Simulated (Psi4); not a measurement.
# C6H10O2 (methylacetylacetone): HF/STO-3G

Aim: the vertical ionisation energy of C6H10O2 (methylacetylacetone) at HF/STO-3G, from 2 runs. 

The calculation is run with Psi4 1.11.

### Step 1. The system as given

C6H10O2: 18 atoms, total charge 0, spin state singlet. SMILES: `CC(=O)C(C)C(C)=O`. The shape is that of a PBE0-D4/def2-TZVP optimisation. This is one conformer, not always the lowest.

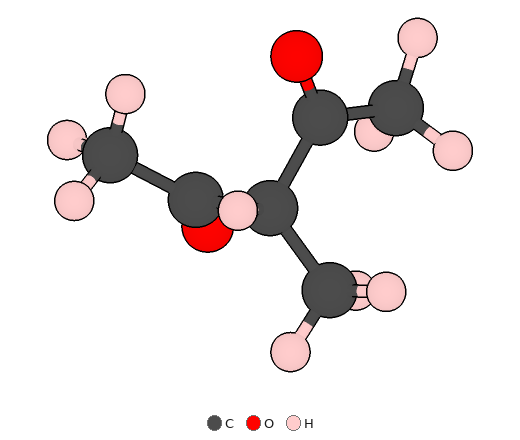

The structure, seen from a chosen angle (carbon dark grey, oxygen red, hydrogen pink).

### Step 2. Energy and gradient at HF/STO-3G

File calc.in:

```
memory 2200 mb

molecule {
  0 1
  C
  C 1 r2
  O 2 r3 1 a3
  C 2 r4 3 a4 1 d4
  C 4 r5 2 a5 3 d5
  C 4 r6 5 a6 2 d6
  C 6 r7 4 a7 5 d7
  O 6 r8 7 a8 4 d8
  H 1 r9 2 a9 3 d9
  H 1 r10 9 a10 2 d10
  H 1 r11 10 a11 9 d11
  H 4 r12 5 a12 6 d12
  H 5 r13 4 a13 12 d13
  H 5 r14 13 a14 4 d14
  H 5 r15 13 a15 14 d15
  H 7 r16 6 a16 8 d16
  H 7 r17 16 a17 6 d17
  H 7 r18 16 a18 17 d18

  r2 = 1.499809
  r3 = 1.205764
  a3 = 122.50589
  r4 = 1.530568
  a4 = 120.23823
  d4 = -177.471
  r5 = 1.517849
  a5 = 114.50628
  d5 = -146.17747
  r6 = 1.531245
  a6 = 111.70986
  d6 = 119.43984
  r7 = 1.498006
  a7 = 115.82704
  d7 = 150.67557
  r8 = 1.205001
  a8 = 123.15475
  d8 = -178.53193
  r9 = 1.093298
  a9 = 110.24328
  d9 = -129.47777
  r10 = 1.088052
  a10 = 110.66429
  d10 = -121.41852
  r11 = 1.09335
  a11 = 109.46112
  d11 = 117.46089
  r12 = 1.092573
  a12 = 111.67435
  d12 = 121.20975
  r13 = 1.091523
  a13 = 110.07564
  d13 = 55.23562
  r14 = 1.091804
  a14 = 107.96522
  d14 = 121.43684
  r15 = 1.089544
  a15 = 107.36589
  d15 = 117.50006
  r16 = 1.088385
  a16 = 110.47583
  d16 = -10.08764
  r17 = 1.093043
  a17 = 111.04093
  d17 = 122.55934
  r18 = 1.094668
  a18 = 109.43739
  d18 = 117.56615
  symmetry c1
  no_reorient
  no_com
}

set basis STO-3G
set reference rhf
set puream true
set e_convergence 1e-09
set d_convergence 1e-08
set scf_type pk

e, wfn = gradient('hf', return_wfn=True)
oeprop(wfn, 'WIBERG_LOWDIN_INDICES', 'QUADRUPOLE', 'LOWDIN_CHARGES')
print_variables()
```

The run is started by

```bash
$ psi4 -i calc.in -o calc.out -n 1
```

calc.out:

```text
[...]
  Running in c1 symmetry.
[...]
  Nuclear repulsion =  383.779181493293436
[...]
  Multiplicity = 1
[...]
  Nalpha       = 31
  Nbeta        = 31
[...]
    Number of basis functions: 50
[...]
   @RHF iter   1:  -377.62557835274134   -5.53545e+00   1.27242e-02 ADIIS/DIIS
[...]
   @RHF iter  13:  -377.91652476197964   -2.84217e-13   4.37000e-09 DIIS
[...]
    Orbital Energies [Eh]
    ---------------------
    Doubly Occupied:
       1A    -20.278830     2A    -20.278318     3A    -11.127102
       4A    -11.126698     5A    -11.062959     6A    -11.052851
       7A    -11.052344     8A    -11.051185     9A     -1.343511
      10A     -1.335835    11A     -1.042036    12A     -0.969116
      13A     -0.948139    14A     -0.855858    15A     -0.717611
      16A     -0.665742    17A     -0.624505    18A     -0.611794
      19A     -0.582418    20A     -0.560988    21A     -0.552137
      22A     -0.544830    23A     -0.526173    24A     -0.519429
      25A     -0.486843    26A     -0.483393    27A     -0.462337
      28A     -0.417008    29A     -0.413718    30A     -0.332431
      31A     -0.310750
[...]
  @RHF Final Energy:  -377.91652476197964
   => Energetics <=
    Nuclear Repulsion Energy =            383.7791814932934358
    One-Electron Energy =               -1278.7176372825210819
    Two-Electron Energy =                 517.0219310272480016
    Total Energy =                       -377.9165247619796446
[...]
  -Total Gradient:
     Atom            X                  Y                   Z
    ------   -----------------  -----------------  -----------------
       1        0.002253364086    -0.006595196171     0.033822054284
       2        0.004492383510    -0.008890267239    -0.002445661152
       3        0.001008448462     0.029841028285    -0.017673689706
       4        0.005596640277     0.007229735935    -0.019603291968
       5        0.013660166767    -0.017895208564     0.006316520824
       6        0.011155080084    -0.003898992876     0.002622317441
       7       -0.008409422340     0.012689675759    -0.032089547401
       8       -0.017885228089    -0.019537204500     0.023063908114
       9        0.002487105442     0.007156338744    -0.000884129809
      10       -0.000375572970    -0.004082606733     0.001854489181
      11       -0.004625351547     0.005129448783    -0.000957298919
      12        0.000358829842    -0.006216943211     0.003033555519
[...]
 Multipole Moments:
 ------------------------------------------------------------------------------------
     Multipole            Electronic (a.u.)      Nuclear  (a.u.)        Total (a.u.)
 ------------------------------------------------------------------------------------
 L = 1.  Multiply by 2.5417464519 to convert [e a0] to [Debye]
 Dipole X            :          1.9705880           -2.2802953           -0.3097073
 Dipole Y            :         -2.0553005            2.2736650            0.2183645
 Dipole Z            :          0.7818187           -0.6881628            0.0936559
 Magnitude           :                                                    0.3903500
 L = 2.  Multiply by 1.3450342976 to convert [e a0^2] to [Debye ang]
 Quadrupole XX       :       -326.2444198          292.2266898          -34.0177300
 Quadrupole XY       :        -73.4408594           71.0132048           -2.4276547
[...]
```

Run time: 8.7 s. Hardware: 1 thread of Intel Xeon Platinum 8259CL at 2.50GHz (Skylake/Cascade Lake), shared host; peak memory 0.19 GiB.

### Step 3. The doublet cation: a single-point energy at UHF/STO-3G

File input.json:

```json
{
 "schema_name": "qcschema_input",
 "schema_version": 1,
 "molecule": {
  "schema_name": "qcschema_molecule",
  "schema_version": 2,
  "symbols": ["C", "C", "O", "C", "C", "C", "C", "O", "H", "H", "H", "H", "H", "H", "H", "H", "H", "H"],
  "geometry": [-3.90090495, -1.03628801, 0.76688866, -1.24810741, -1.07599116, 1.76385147, -0.53483029, -2.61458727, 3.28562902, 0.59843847, 0.87290229, 0.68784141, -0.56882646, 3.43043873, 0.11884488, 1.6966906, -0.35549528, -1.69081355, 3.89977111, -2.0851616, -1.2806485, 0.78263007, 0.03252219, -3.74001367, -3.88762017, -0.96419496, -1.29784501, -4.91143599, -2.70030525, 1.42833059, -4.87570127, 0.66508911, 1.41803159, 2.10706353, 1.01816554, 2.08990481, 0.89385935, 4.76190196, -0.46630882, -1.50620621, 4.20654925, 1.78492191, -1.93054421, 3.29812011, -1.41980793, 4.30286859, -3.15472769, -2.99054828, 3.5286667, -3.34615695, 0.31267408, 5.55416964, -0.95274322, -0.77095157],
  "molecular_charge": 1,
  "molecular_multiplicity": 2,
  "fix_symmetry": "c1",
  "fix_com": true,
  "fix_orientation": true
 },
 "driver": "energy",
 "model": {
  "method": "scf",
  "basis": "STO-3G"
 },
 "keywords": {
  "reference": "uhf",
  "puream": true,
  "e_convergence": 1e-09,
  "d_convergence": 1e-08,
  "scf_type": "pk",
  "maxiter": 100,
  "scf_properties": ["DIPOLE", "QUADRUPOLE", "LOWDIN_CHARGES"]
 }
}
```

The run is started by

```bash
$ psi4 --qcschema input.json -n 1 --memory 2200MB
```

stdout:

```text
[...]
  Running in c1 symmetry.
[...]
  Nuclear repulsion =  383.779186324022589
[...]
  Multiplicity = 2
[...]
  Nalpha       = 31
  Nbeta        = 30
[...]
    Number of basis functions: 50
[...]
   @UHF iter   1:  -377.33041081305868   -5.24028e+00   1.38578e-02 ADIIS/DIIS
[...]
   @UHF iter  28:  -377.67707484719648   -1.70530e-13   8.83236e-09 DIIS
[...]
   @S^2 Observed:                1.227847095E+00
[...]
    Orbital Energies [Eh]
    ---------------------
    Alpha Occupied:
       1A    -20.670251     2A    -20.667443     3A    -11.405280
       4A    -11.403776     5A    -11.332421     6A    -11.272622
       7A    -11.270953     8A    -11.244373     9A     -1.687619
      10A     -1.683231    11A     -1.290989    12A     -1.192209
      13A     -1.165590    14A     -1.070272    15A     -0.974687
      16A     -0.917913    17A     -0.895007    18A     -0.872108
      19A     -0.849047    20A     -0.833117    21A     -0.793279
      22A     -0.793140    23A     -0.747041    24A     -0.726631
      25A     -0.724703    26A     -0.719142    27A     -0.713116
      28A     -0.708053    29A     -0.686535    30A     -0.635302
      31A     -0.620099
[...]
  @UHF Final Energy:  -377.67707484719648
   => Energetics <=
    Nuclear Repulsion Energy =            383.7791863240225894
    One-Electron Energy =               -1263.2142059797340607
    Two-Electron Energy =                 501.7579448085149920
    Total Energy =                       -377.6770748471964794
  UHF NO Occupations:
  HONO-2 :   29  A 1.9638437
  HONO-1 :   30  A 1.7794346
  HONO-0 :   31  A 1.0000000
  LUNO+0 :   32  A 0.2205654
  LUNO+1 :   33  A 0.0361563
[...]
 Multipole Moments:
 ------------------------------------------------------------------------------------
     Multipole            Electronic (a.u.)      Nuclear  (a.u.)        Total (a.u.)
 ------------------------------------------------------------------------------------
 L = 1.  Multiply by 2.5417464519 to convert [e a0] to [Debye]
 Dipole X            :         -3.8987071            4.1198864            0.2211792
 Dipole Y            :         19.0075946          -19.3223929           -0.3147983
 Dipole Z            :          1.4632062           -1.3508896            0.1123166
 Magnitude           :                                                    0.4007907
 L = 2.  Multiply by 1.3450342976 to convert [e a0^2] to [Debye ang]
 Quadrupole XX       :       -381.0021641          356.5069939          -24.4951702
 Quadrupole XY       :         40.0769167          -40.4864106           -0.4094939
[...]
```

The result, in JSON:

```text
{
 "driver": "energy",
 "model": {
  "method": "scf",
  "basis": "STO-3G"
 },
 "success": true,
 "return_result": -377.6770748471965,
 "properties": {
  "calcinfo_nbasis": 50,
  "calcinfo_nmo": 50,
  "calcinfo_nalpha": 31,
  "calcinfo_nbeta": 30,
  "calcinfo_natom": 18,
  "nuclear_repulsion_energy": 383.7791863240226,
  "return_energy": -377.6770748471965,
  "scf_one_electron_energy": -1263.214205979734,
  "scf_two_electron_energy": 501.757944808515,
  "scf_dipole_moment": [0.22117923299641928, -0.31479827372418256, 0.112316569741723],
  "scf_total_energy": -377.6770748471965,
  "scf_iterations": 28
 }
}
```

It took 5.4 s on 1 thread of Intel Xeon Platinum 8259CL at 2.50GHz (Skylake/Cascade Lake), shared host; peak memory 0.2 GiB.

### Step 4. Outcome

Level: HF/STO-3G.

| quantity | value |
| --- | --- |
| singlet C6H10O2: total energy | -377.91652 Eh |
| singlet C6H10O2: dipole moment | 0.99 D |
| singlet C6H10O2: HOMO energy | -8.46 eV |
| singlet C6H10O2: LUMO energy | 7.25 eV |
| singlet C6H10O2: HOMO–LUMO gap | 15.70 eV |
| singlet C6H10O2: largest force on an atom | 1.826 eV/Å |
| doublet cation: total energy | -377.67707 Eh |
| doublet cation: HOMO energy (highest over α and β) | -12.63 eV |
| doublet cation: LUMO energy (lowest over α and β) | -4.82 eV |
| doublet cation: ⟨S²⟩ | 1.228 |
| vertical ionisation energy (to the doublet cation) | 6.516 eV |

In words: Removing an electron at fixed nuclei costs 6.52 eV (150 kcal/mol). The largest force (singlet C6H10O2) is 1.83 eV/Å: the shape isn't a stationary point for this species at this level. The negative HOMO energy of the first species, 8.46 eV, lies 1.94 eV above that difference. In a minimal basis such a difference can be off by several eV, whatever the method. ⟨S²⟩ (doublet cation) is 1.23 where a pure doublet has 0.75: the reference is spin-contaminated.
